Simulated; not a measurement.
**Run report: BN3H8O, geometry relaxation (part 1 of 2)**

- system: BN3H8O
- method: RKS CAM-B3LYP-D4/def2-SVP

The input holds or restrains some coordinates. It belongs to a series of runs on one base structure; here: pulled along the bonds that form and break, towards end B. Figures and captions count atoms from 1; the log counts them from 0 in places.

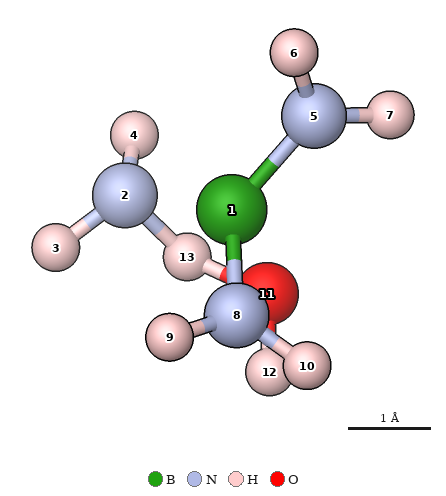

Fig. 1: The structure as given in the input (ball-and-stick view, seen at a tilt; atoms are numbered from 1 in the order of the input). Bond lengths as drawn: B–N 1.55 Å, H–N 1.06 to 1.13 Å and H–O 1.01 to 1.16 Å.

Results in brief:

```csv
quantity,value
outcome,converged under the restraints of the input
total energy,−7318.8126 eV
mean-field energy,−7318.6368 eV
"largest force (length of the vector) at the end, held atoms and coordinates included",0.710 eV/Å
hardware,"4 threads of Arm Neoverse V2, 24 GiB of memory available, shared host"
wall time,25 s (CPU time 93 s)
peak memory,0.29 GiB
```

Input:
```yaml
crystal:
  periodic: [false, false, false]
  atoms:
    - { symbol: B, position_ang: [0.0, 0.0, 0.0] }
    - { symbol: "N", position_ang: [0.0, 0.0, 1.9] }
    - { symbol: H, position_ang: [-0.877, -0.2713, 2.43] }
    - { symbol: H, position_ang: [0.877, 0.2713, 2.43] }
    - { symbol: "N", position_ang: [1.3423, 0.0, -0.775] }
    - { symbol: H, position_ang: [1.8089, -0.9179, -1.0268] }
    - { symbol: H, position_ang: [1.7937, 0.9179, -1.0532] }
    - { symbol: "N", position_ang: [-1.3423, 0.0, -0.775] }
    - { symbol: H, position_ang: [-2.0112, -0.8164, -0.6764] }
    - { symbol: H, position_ang: [-1.5914, 0.8164, -1.4036] }
    - { symbol: O, position_ang: [-0.4975, 1.5446, 0.5392] }
    - { symbol: H, position_ang: [-1.4276, 1.738, 0.1962] }
    - { symbol: H, position_ang: [-0.3332, 1.0344, 1.5734] }
basis:
  gaussian: { orbitals: def2-SVP }
hamiltonian:
  xc: cam_b3lyp
  dispersion: d4
relax:
  f_tol: 0.15
  max_steps: 25
  restrain:
    - { distance: [0, 10], at: 1.41, k: 30.0 }
    - { distance: [12, 1], at: 1.06, k: 30.0 }
    - { distance: [0, 1], at: 2.75, k: 30.0 }
    - { distance: [12, 10], at: 2.21, k: 30.0 }
```

Command:
```bash
dft run input.yaml --threads 4 --pin off --max-ram 5120MiB --backend cpu --events-out ev --progress --plain --runs-dir out
```

The program's output:
```
The last accepted step is kept in [file] (removed where the run ends without a failure and the disk answers)
Engine: dft, aarch64-unknown-linux-gnu
Functional definition: CAM-B3LYP
  parameter alpha = 0.19
  parameter beta = 0.46
  parameter omega = 0.33/bohr
  parameter ac = 0.81
  exchange = (1 - alpha - beta)*b88_x + beta*b88_x_sr(omega) + alpha*exact_x + beta*exact_x_lr(omega)
  correlation = (1 - ac)*vwn5_c + ac*lyp_c
1237 factors; integrals over basis functions are off by at most 4.0e-4 eV
361 factors; integrals over basis functions are off by at most 5.7e-7 eV
mean field evaluation 1: about -7300.7361 eV, gradient 8.1e1 eV
mean field evaluation 2: about -7297.5264 eV, gradient 9.1e1 eV
mean field evaluation 4: about -7313.4346 eV, gradient 3.6e0 eV
mean field evaluation 8: about -7313.4980 eV, gradient 1.6e-1 eV
mean field evaluation 16: about -7313.4981 eV, gradient 4.3e-5 eV
mean field -7313.49808211 eV, -268.7660972504 hartree, gradient 4.3e-5 eV, S^2 0.000000; 0 other end points of the search recorded, 0 dependent functions left out
the calculation of the forces begins
reference -7313.49821076 eV, -268.7661019783 hartree; 21, 21 occupied and 89, 89 virtual orbitals, 1237 factors
relax step   1: F+E_penalty+E_count = -7313.67591642 eV  Δ(F+E_penalty+E_count) = +0.000e0 eV  max|allowed force component| = 4.910e0 eV/Å  E_restraint = 28.65632683 eV  max|allowed force component, restraints' pulls added| = 3.369e1 eV/Å  Δτ_max = 0.0000 Å  (29 SCF iters, accepted)
  distance B 0 - O 10 = 1.7100 Å
  distance H 12 - N 1 = 1.1348 Å
  distance B 0 - N 1 = 1.9000 Å
  distance H 12 - O 10 = 1.1648 Å
these checks for a lower state are left out or cut short: starts, cluster_reference, orbital_swaps, neighbouring_geometries, increment
1237 factors; integrals over basis functions are off by at most 3.7e-4 eV
361 factors; integrals over basis functions are off by at most 5.4e-7 eV
mean field -7314.84434013 eV, -268.8155713202 hartree, gradient 9.5e-6 eV, S^2 0.000000; 0 other end points of the search recorded, 0 dependent functions left out
[... from here on the field's lines of each further geometry are left out, up to the last ...]
relax step   2: F+E_penalty+E_count = -7315.02185543 eV  Δ(F+E_penalty+E_count) = -1.346e0 eV  max|allowed force component| = 4.497e0 eV/Å  E_restraint = 12.95750881 eV  max|allowed force component, restraints' pulls added| = 2.217e1 eV/Å  Δτ_max = 0.1948 Å  (37 SCF iters, accepted)
relax step   3: F+E_penalty+E_count = -7315.87495382 eV  Δ(F+E_penalty+E_count) = -8.531e-1 eV  max|allowed force component| = 3.322e0 eV/Å  E_restraint = 3.44544186 eV  max|allowed force component, restraints' pulls added| = 1.124e1 eV/Å  Δτ_max = 0.1946 Å  (37 SCF iters, accepted)
relax step   4: F+E_penalty+E_count = -7316.75509941 eV  Δ(F+E_penalty+E_count) = -8.801e-1 eV  max|allowed force component| = 2.216e0 eV/Å  E_restraint = 0.26203445 eV  max|allowed force component, restraints' pulls added| = 2.425e0 eV/Å  Δτ_max = 0.1947 Å  (30 SCF iters, accepted)
relax step   5: F+E_penalty+E_count = -7317.85938208 eV  Δ(F+E_penalty+E_count) = -1.104e0 eV  max|allowed force component| = 1.565e0 eV/Å  E_restraint = 0.00597610 eV  max|allowed force component, restraints' pulls added| = 1.193e0 eV/Å  Δτ_max = 0.1948 Å  (29 SCF iters, accepted)
relax step   6: F+E_penalty+E_count = -7318.35370975 eV  Δ(F+E_penalty+E_count) = -4.943e-1 eV  max|allowed force component| = 1.111e0 eV/Å  E_restraint = 0.00612942 eV  max|allowed force component, restraints' pulls added| = 9.386e-1 eV/Å  Δτ_max = 0.1948 Å  (30 SCF iters, accepted)
relax step   7: F+E_penalty+E_count = -7318.53553078 eV  Δ(F+E_penalty+E_count) = -1.818e-1 eV  max|allowed force component| = 1.060e0 eV/Å  E_restraint = 0.00671611 eV  max|allowed force component, restraints' pulls added| = 5.621e-1 eV/Å  Δτ_max = 0.2000 Å  (28 SCF iters, accepted)
relax step   8: F+E_penalty+E_count = -7318.62751686 eV  Δ(F+E_penalty+E_count) = -9.199e-2 eV  max|allowed force component| = 1.468e0 eV/Å  E_restraint = 0.00285549 eV  max|allowed force component, restraints' pulls added| = 1.468e0 eV/Å  Δτ_max = 0.1935 Å  (30 SCF iters, accepted)
relax step   9: F+E_penalty+E_count = -7318.71145843 eV  Δ(F+E_penalty+E_count) = -8.394e-2 eV  max|allowed force component| = 8.630e-1 eV/Å  E_restraint = 0.00636411 eV  max|allowed force component, restraints' pulls added| = 4.938e-1 eV/Å  Δτ_max = 0.2000 Å  (30 SCF iters, accepted)
relax step  10: F+E_penalty+E_count = -7318.75688022 eV  Δ(F+E_penalty+E_count) = -4.542e-2 eV  max|allowed force component| = 6.668e-1 eV/Å  E_restraint = 0.01182311 eV  max|allowed force component, restraints' pulls added| = 1.985e-1 eV/Å  Δτ_max = 0.1999 Å  (29 SCF iters, accepted)
relax step  11: F+E_penalty+E_count = -7318.77041384 eV  Δ(F+E_penalty+E_count) = -1.353e-2 eV  max|allowed force component| = 6.329e-1 eV/Å  E_restraint = 0.01254750 eV  max|allowed force component, restraints' pulls added| = 1.076e-1 eV/Å  Δτ_max = 0.1825 Å  (30 SCF iters, accepted)
relax step  12: F+E_penalty+E_count = -7318.71576908 eV  Δ(F+E_penalty+E_count) = +5.464e-2 eV  max|allowed force component| = 1.274e0 eV/Å  E_restraint = 0.00815966 eV  max|allowed force component, restraints' pulls added| = 1.274e0 eV/Å  Δτ_max = 0.1953 Å  (30 SCF iters, rejected (line search))
relax step  13: F+E_penalty+E_count = -7318.77641526 eV  Δ(F+E_penalty+E_count) = -6.001e-3 eV  max|allowed force component| = 7.456e-1 eV/Å  E_restraint = 0.01164217 eV  max|allowed force component, restraints' pulls added| = 2.409e-1 eV/Å  Δτ_max = 0.0951 Å  (30 SCF iters, accepted)
relax step  14: F+E_penalty+E_count = -7318.77964918 eV  Δ(F+E_penalty+E_count) = -3.234e-3 eV  max|allowed force component| = 7.351e-1 eV/Å  E_restraint = 0.01081250 eV  max|allowed force component, restraints' pulls added| = 3.673e-1 eV/Å  Δτ_max = 0.0975 Å  (30 SCF iters, accepted)
relax step  15: F+E_penalty+E_count = -7318.78557137 eV  Δ(F+E_penalty+E_count) = -5.922e-3 eV  max|allowed force component| = 7.255e-1 eV/Å  E_restraint = 0.01105874 eV  max|allowed force component, restraints' pulls added| = 4.049e-1 eV/Å  Δτ_max = 0.1091 Å  (30 SCF iters, accepted)
relax step  16: F+E_penalty+E_count = -7318.80127289 eV  Δ(F+E_penalty+E_count) = -1.570e-2 eV  max|allowed force component| = 5.916e-1 eV/Å  E_restraint = 0.01214031 eV  max|allowed force component, restraints' pulls added| = 1.736e-1 eV/Å  Δτ_max = 0.2000 Å  (30 SCF iters, accepted)
relax step  17: F+E_penalty+E_count = -7318.80864546 eV  Δ(F+E_penalty+E_count) = -7.373e-3 eV  max|allowed force component| = 6.626e-1 eV/Å  E_restraint = 0.01220846 eV  max|allowed force component, restraints' pulls added| = 2.349e-1 eV/Å  Δτ_max = 0.2000 Å  (30 SCF iters, accepted)
the calculation of the forces begins
reference -7318.63676340 eV, -268.9549403048 hartree; 21, 21 occupied and 89, 89 virtual orbitals, 1237 factors
relax step  18: F+E_penalty+E_count = -7318.81252195 eV  Δ(F+E_penalty+E_count) = -3.876e-3 eV  max|allowed force component| = 6.710e-1 eV/Å  E_restraint = 0.01171728 eV  max|allowed force component, restraints' pulls added| = 1.347e-1 eV/Å  Δτ_max = 0.0913 Å  (30 SCF iters, accepted)
```

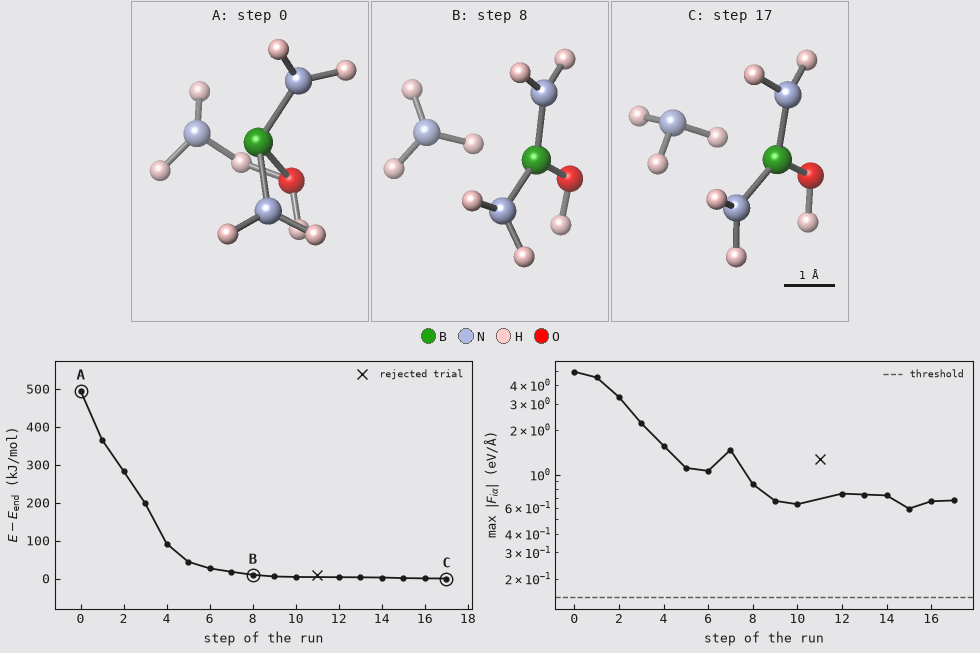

Fig. 2: Frames of the restrained relaxation (ball-and-stick view, seen at a tilt) above the curves, on which the letters mark them (the first geometry is step 0 here and step 1 in the log).

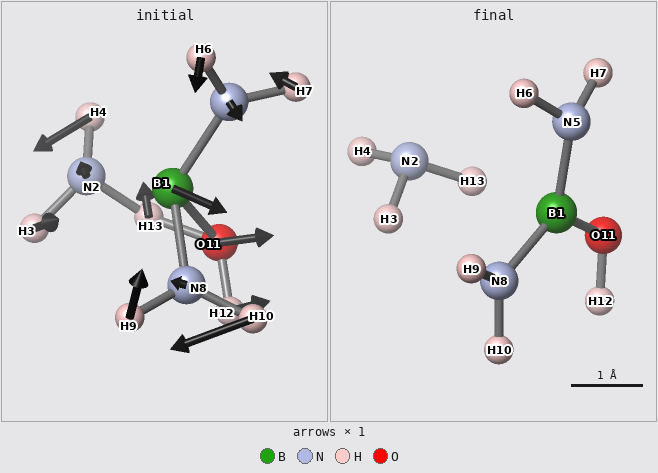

Fig. 3: Before (left) and after (right) the restrained relaxation, at one scale (ball-and-stick view, seen at a tilt). The black arrows give the displacements, at true length. The largest move after the best rigid fit is that of H10, 1.28 Å. Largest moves by element: H 1.28 Å, B 0.85 Å, O 0.82 Å, N 0.35 Å. Among the contacts that change: O11–H13 1.165 → 2.210 Å, B1–O11 1.710 → 1.397 Å, B1–N5 1.550 → 1.415 Å, B1–N8 1.550 → 1.429 Å. Bonds break: O11–H13 (1.16 → 2.21 Å). Among the angles that change: N8–B1–O11 84.6° → 120.5°, H3–N2–H4 120.0° → 107.3°, H6–N5–H7 120.0° → 111.7°. After 17 geometry steps the energy has fallen by 495.6 kJ/mol. Largest force component: 4.9 eV/Å at the start, 0.67 eV/Å at the end. The line search rejected the trial step at point 11 (counted from 0) and went back. (Atoms are counted from 1 in the order of the input.)

```
  distance B 0 - O 10 = 1.3973 Å
  distance H 12 - N 1 = 1.0369 Å
  distance B 0 - N 1 = 2.7593 Å
  distance H 12 - O 10 = 2.2097 Å
1237 factors; integrals over basis functions are off by at most 4.0e-4 eV
361 factors; integrals over basis functions are off by at most 6.7e-7 eV
mean field -7318.63663750 eV, -268.9549356779 hartree, gradient 7.6e-6 eV, S^2 0.000000; 1 other end points of the search recorded, 0 dependent functions left out
the calculation of the forces begins
reference -7318.63676340 eV, -268.9549403048 hartree; 21, 21 occupied and 89, 89 virtual orbitals, 1237 factors
Total energy: -7318.81264786 eV, -268.9614039393 hartree
Atom 0 at    -0.150915     0.631286    -0.558158 Å, force    -0.086496     0.405562    -0.234719 eV/Å
Atom 1 at     0.178047    -0.019672     2.102951 Å, force    -0.023234     0.595730     0.227293 eV/Å
Atom 2 at    -0.725681    -0.391553     1.808845 Å, force     0.046928    -0.021433     0.026002 eV/Å
Atom 3 at     0.206781    -0.062836     3.123310 Å, force    -0.019570     0.011372    -0.097752 eV/Å
Atom 4 at     1.118270     0.155535    -0.966120 Å, force     0.001270     0.003115     0.016426 eV/Å
Atom 5 at     1.301336    -0.838893    -0.982978 Å, force     0.002090    -0.005339    -0.010784 eV/Å
Atom 6 at     1.927007     0.679205    -0.654438 Å, force    -0.003311    -0.001559    -0.021246 eV/Å
Atom 7 at    -1.332212    -0.168218    -0.639918 Å, force     0.040716    -0.012671    -0.003885 eV/Å
Atom 8 at    -1.323597    -1.084742    -1.066537 Å, force     0.004132     0.003127    -0.000046 eV/Å
Atom 9 at    -2.264301     0.208554    -0.543718 Å, force    -0.027977     0.022139    -0.006000 eV/Å
Atom 10 at    -0.219624     1.953123    -0.110413 Å, force     0.032898    -0.334686    -0.117688 eV/Å
Atom 11 at    -1.118734     2.272107     0.004757 Å, force    -0.011923     0.005615    -0.006192 eV/Å
Atom 12 at     0.145323     0.983103     1.841217 Å, force     0.044478    -0.670972     0.228592 eV/Å
Dipole moment:    -0.533849    -0.123581     0.128744 e Å
```

Trajectory as extended XYZ (Å, eV, eV/Å), 18 frames, from step=1 to step=18:
```
13
Properties=species:S:1:pos:R:3:forces:R:3 step=1 energy=-7313.67592
B     0.0000    0.0000    0.0000   -0.9515   4.9100  -0.9434
N     0.0000    0.0000    1.9000    0.3779  -2.1314   1.0095
H    -0.8770   -0.2713    2.4300    1.9002  -0.2293  -0.2975
H     0.8770    0.2713    2.4300   -1.3014  -1.4614  -0.4294
N     1.3423    0.0000   -0.7750   -0.9290  -0.5236   1.4067
H     1.8089   -0.9179   -1.0268   -0.6935   1.9893   0.2801
H     1.7937    0.9179   -1.0532   -0.7083  -1.9117   0.6409
N    -1.3423    0.0000   -0.7750   -0.9791  -3.8237   0.1776
H    -2.0112   -0.8164   -0.6764    0.9198   1.6380  -0.9084
H    -1.5914    0.8164   -1.4036    0.5606  -1.9264   1.0469
O    -0.4975    1.5446    0.5392   -0.0994   4.1450  -3.0183
H    -1.4276    1.7380    0.1962    2.1359  -0.6307   0.7375
H    -0.3332    1.0344    1.5734   -0.2322  -0.0443   0.2978
13
Properties=species:S:1:pos:R:3:forces:R:3 step=2 energy=-7315.02185
B    -0.0280    0.1213   -0.1498   -1.1358   4.4972  -0.7137
N     0.0056   -0.0240    2.0467   -0.8262   1.7757  -2.6776
H    -0.8750   -0.2857    2.4653    0.5418  -0.8077   1.3915
H     0.8847    0.2535    2.4629    0.0146  -1.0586   1.2146
N     1.3414    0.0034   -0.7707   -1.3814  -0.1458   1.2127
H     1.7990   -0.8999   -1.0223   -0.6305   1.4166   0.1563
H     1.7921    0.8987   -1.0486   -0.2830  -1.2331   0.4822
N    -1.3626   -0.0302   -0.8004   -0.3171  -2.8055  -0.3154
H    -2.0120   -0.8145   -0.6853    0.3111   0.5450  -0.7702
H    -1.5966    0.7901   -1.3992   -0.0146  -1.4934   0.6757
O    -0.4773    1.5927    0.3683    2.1384   1.2179  -0.6934
H    -1.4257    1.7413    0.1791    1.0581  -0.5658   0.0541
H    -0.3039    0.9704    1.7125    0.5246  -1.3426  -0.0168
13
Properties=species:S:1:pos:R:3:forces:R:3 step=3 energy=-7315.87495
B    -0.0592    0.2463   -0.2956   -0.3816   3.3223  -0.0357
N     0.0015   -0.0266    2.1488   -0.4353   1.2824  -2.8813
H    -0.8769   -0.3030    2.5005   -0.3024  -1.4269   2.1681
H     0.8931    0.2409    2.4935    0.7924  -1.0764   1.8518
N     1.3253    0.0080   -0.7604   -1.2567   0.2708   0.7172
H     1.7852   -0.8834   -1.0188   -0.7322   1.0846   0.1324
H     1.7900    0.8844   -1.0415    0.0075  -0.8719   0.4048
N    -1.3707   -0.0586   -0.8198   -0.3208  -1.6490  -0.8827
H    -2.0099   -0.8187   -0.6927   -0.1258  -0.3363  -0.5680
H    -1.6041    0.7692   -1.3917   -0.5993  -1.2769   0.3527
O    -0.4282    1.6256    0.1859    1.5447   0.6724  -0.2460
H    -1.4167    1.7311    0.1745    1.8079  -0.5504  -0.0318
H    -0.2877    0.9019    1.8761    0.0015   0.5554  -0.9814
```
